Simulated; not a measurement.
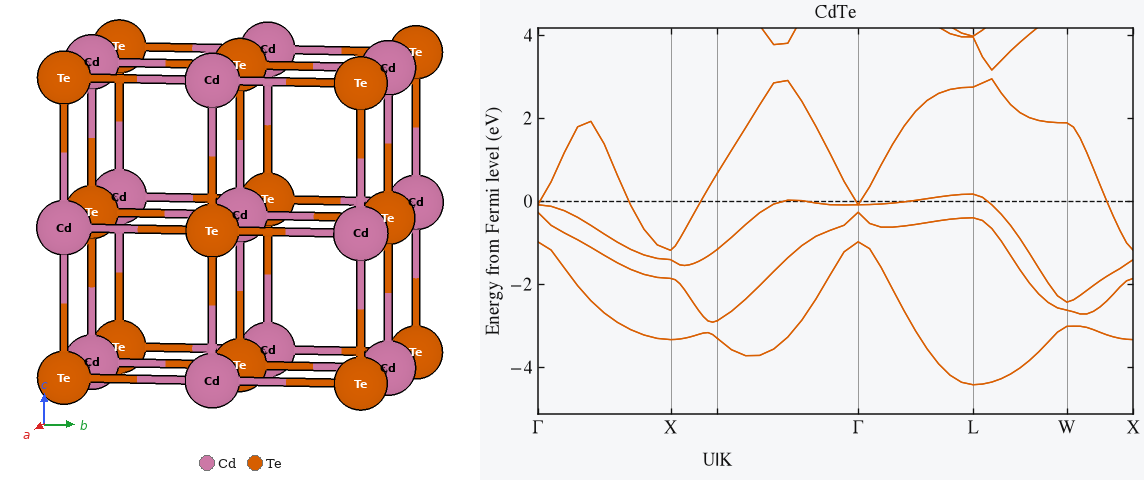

Band structure, beside the structure. Energies are counted from the Fermi level.

The input:

```
crystal:
  lattice:
    - [0.0, 3.2049986979, 3.2049986979]
    - [3.2049986979, 0.0, 3.2049986979]
    - [3.2049986979, 3.2049986979, 0.0]
  atoms:
    - { symbol: Cd, position: [0.5, 0.5, 0.5] }
    - { symbol: Te, position: [0.0, 0.0, 0.0] }
basis:
  ecutwfc: 420
  ecutrho_ratio: 4
kpoints:
  mp_grid: { grid: [8, 8, 8] }
  band_path:
    path:
      - [[0.0, 0.0, 0.0], [0.5, 0.0, 0.5], [0.625, 0.25, 0.625]]
      - [[0.375, 0.375, 0.75], [0.0, 0.0, 0.0], [0.5, 0.5, 0.5], [0.5, 0.25, 0.75], [0.5, 0.0, 0.5]]
    npoints: 10
hamiltonian:
  xc: pbe
scf:
  occupations: { method: gaussian, width: 0.05 }
output:
  forces: true
  stress: true
  eigenvalues: true
  populations: true
  eigenstates:
    nscf_kmesh: { grid: [14, 14, 14] }
    de_dk: true
    e_range: [-2.5, 2.5]
  write_density: true
  write_potential: true
  elf: true
  volumetric_format: npy
magnetization:
  noncollinear: true
  spin_orbit: true
```

Launched with:
```bash
dft run input.yaml --threads 4 --pin off --max-ram 9216MiB --backend cpu --events-out ev --progress --plain --runs-dir out
```

Does this material conduct, going by its bands?

Answer. A metal: 4 spinor bands cross the Fermi level along this path (the two partners of a degenerate pair count as two).

On which lines of the path do bands cross the Fermi level?

Answer. Bands cross the Fermi level on every line of the path.

Cost: a run of the PBE single point with spin-orbit coupling behind this (2 atoms in its input) took 22 s of wall time on 4 threads of Arm Neoverse V2, with a peak memory of 0.7 GiB. The host was shared, and the program was a development build.
